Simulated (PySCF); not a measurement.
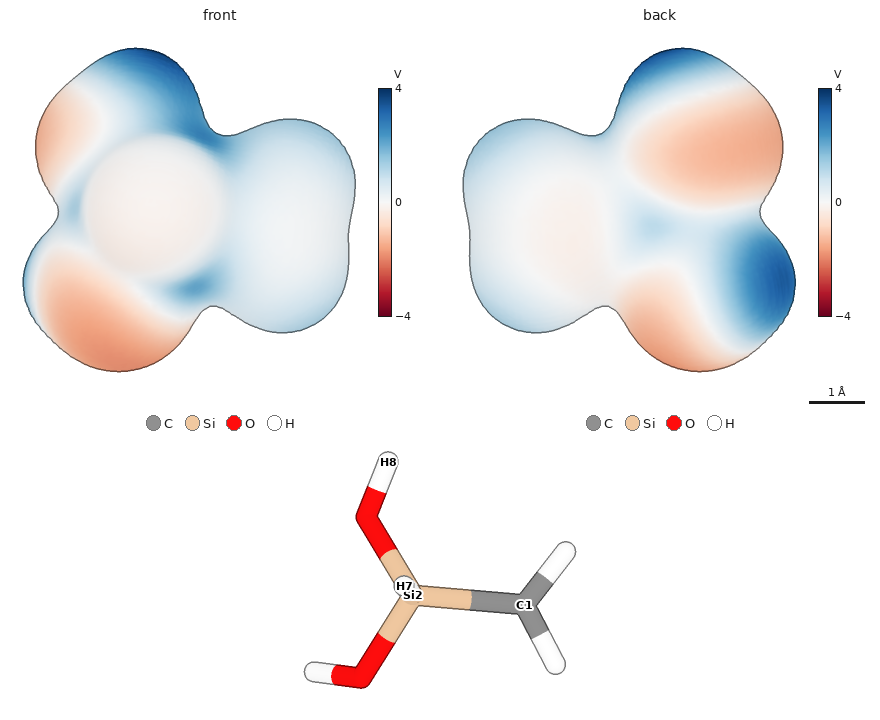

Figure 1: CH₅O₂Si (SMILES [CH2][SiH](O)O) (doublet). The molecular electrostatic potential painted on the density surface at 0.004 e/bohr³, seen from the front and from behind; red is negative and blue positive. The bare structure is drawn below in the same view.

Geometry: GFN2-xTB.

These are results of PySCF, UKS B3LYP, pcH-1 on C H O Si, non-relativistic, mean-field spin-orbit, GIAO, not measurements.

```xyz
9

C     1.4859    0.0502   -0.1235
Si   -0.3051   -0.1553    0.3057
O    -1.2178    1.0965   -0.2271
O    -0.9161   -1.4726   -0.4186
H     2.0115    0.9833   -0.0184
H     2.1200   -0.7954   -0.3179
H    -0.5023   -0.3196    1.7497
H    -1.0053    1.9862    0.0334
H    -1.6572   -1.3673   -1.0087
```

**Which sites attract a positive test charge, and which a negative one?**

A positive charge is drawn to the negative regions and a negative charge to the positive ones. The most negative region (about −1.8 V) lies over O4, the most positive (about +3.6 V) over H8. O4 is a likely acceptor of a hydrogen bond.

Cost: the PySCF run behind this (9 atoms in its input) took 15 s of wall time on one thread of Intel Xeon Platinum 8581C, with a peak memory of 0.62 GiB. The host was shared with other jobs.
